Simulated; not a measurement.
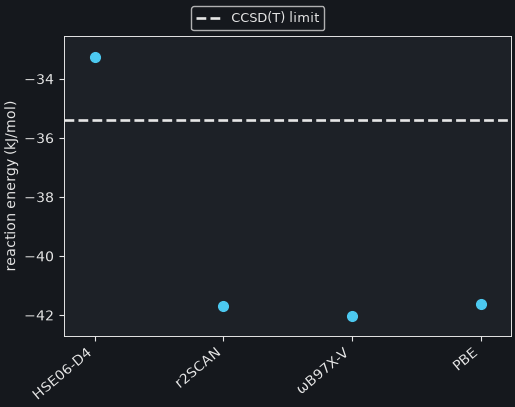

Electronic reaction energy of Si₃NH₆Cl ([SiH3]N([SiH3])[Si]Cl) [singlet] + CH₄O (CO) → CH₃ClOSi (CO[Si]Cl) [singlet] + Si₂NH₇ ([SiH3]N[SiH3]) (SMILES in brackets) at several levels (functionals in def2-TZVPP unless a basis is named), isolated molecules at PBE0-D4 triple-zeta geometries, minima by their frequencies, no zero-point or thermal terms. The line is frozen-core CCSD(T) at the basis limit (MP2 extrapolated from triple and quadruple zeta, plus CCSD(T) less MP2 in a smaller set). No dispersion term is added to r2SCAN and PBE.

**What do zero-point energy and temperature add?**

Zero-point change −1.3 kJ/mol; at 298.15 K and 1 bar the CCSD(T) limit plus thermal terms gives an enthalpy of reaction of −36.3 and a free energy of −47.4 kJ/mol (harmonic PBE0-D4 modes, ideal gas).

**Which level comes closest to the line (CCSD(T) limit), and which misses most?**

Closest HSE06-D4 (−33.3 kJ/mol), against −35.4 kJ/mol; farthest ωB97X-V (−42.0 kJ/mol).

Note: one conformer of each flexible molecule.
